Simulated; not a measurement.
# NiSi2/AlP/CoSi2: predicting the conductance of a thicker barrier

How it was computed: unnamed code, plane waves with PAW datasets, PBE. Interfaces are relaxed in a short slab (with D3(BJ) where the barrier is layered), set between ideal electrode layers that go on as semi-infinite leads, and the zero-bias conductance G at 300 K comes from T(E) on a typed mesh. The error is the largest of the program's estimates from energy step, mesh, the leads' potential steps and neutrality; its separate bound for narrow resonances between the energies solved isn't counted and can be far larger. The lower electrode is NiSi2 (fluorite 111 turned by 180 degrees  type B), the upper CoSi2 (fluorite 111 turned by 180 degrees  type B) and the barrier AlP (zinc blende 111), on a net of side 3.896 Å; d is the distance between the electrodes' last planes.

Runs in hand:

```tsv
planes in the barrier	d (Å)	G (S/m²)	error (%)	lead step (meV)
4	8.81	2.06e13	16	14
6	11.99	4.55e12	10	14
8	15.18	1.03e12	11	14
12	21.54	5.89e10	11	14
```

**Question.** A further run has 14 planes, d = 24.72 Å. Fit G ∝ exp(−βd) to the rows shown and predict its conductance.

Working: Take y = ln G: 30.66, 29.15, 27.66 and 24.80. The means are d = 14.38 Å and y = 28.07; Σ(Δd Δy) = −40.74 and Σ(Δd)² = 88.64, so the slope is −0.460 Å⁻¹ (β = 0.460 Å⁻¹). At d = 24.72 Å, y = 28.07 − 0.460 × 10.34 = 23.31, or G = 1.33e10 S/m².

What the calculation gave: The run gave 1.48e10 S/m², with an error estimate of 12 % and a lead step of 14 meV. The prediction is 0.9 times that, too low by 10 %. That lies within the runs' own error estimates, carried through the fit.

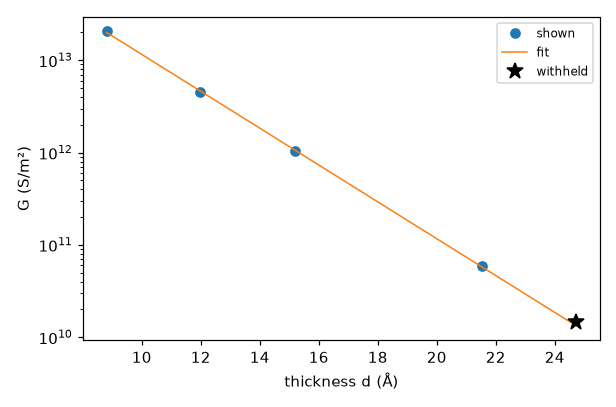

Fit and withheld run.

**Limits.** The interfaces are ideal, one cell wide, strained to a common net and relaxed from one registry with their symmetry kept. PBE's gaps are too small, so true decay constants are likely larger where the Fermi level lies deep in a gap. No spin-orbit coupling, phonons, disorder or image charges enter. The rows shown are chosen by tests on error estimates (under 100 to 120 %), lead steps (under 150 meV, though the program warns over 25), intact interfaces and, for fits, a steady trend in the rows shown; the data set holds 414 series of this kind, and not all pass.

Wall times in the study that this comes from, which may hold more runs than are used here (PBE, cutoff 420 eV), all on 8 threads of Arm Neoverse V1, shared host:

| run | formula | atoms | k-mesh | wall time |
| --- | --- | --- | --- | --- |
| cell relaxation | Si2Ni | 9 | 12×12×3 | 12 s |
| cell relaxation | CoSi2 | 9 | 12×12×3 | 11 s |
| relaxation of atoms | Al3CoSi6NiP3 | 14 | 8×8×1 | 13 s |
| SCF and transmission | Al2Co9Si34Ni8P2 | 55 | 8×8×1 | 4.9 min |
| SCF and transmission | Al3Co9Si34Ni8P3 | 57 | 8×8×1 | 5.1 min |
| SCF and transmission | Al4Co9Si34Ni8P4 | 59 | 8×8×1 | 5.6 min |
| SCF and transmission | Al6Co9Si34Ni8P6 | 63 | 8×8×1 | 5.8 min |
| SCF and transmission | Al7Co9Si34Ni8P7 | 65 | 8×8×1 | 5.9 min |

[Logs are printed without paths, hosts, clocks, repeated set-up lines and the standing remarks that a program may print on its own settings, such as how far it seeks lower states.]
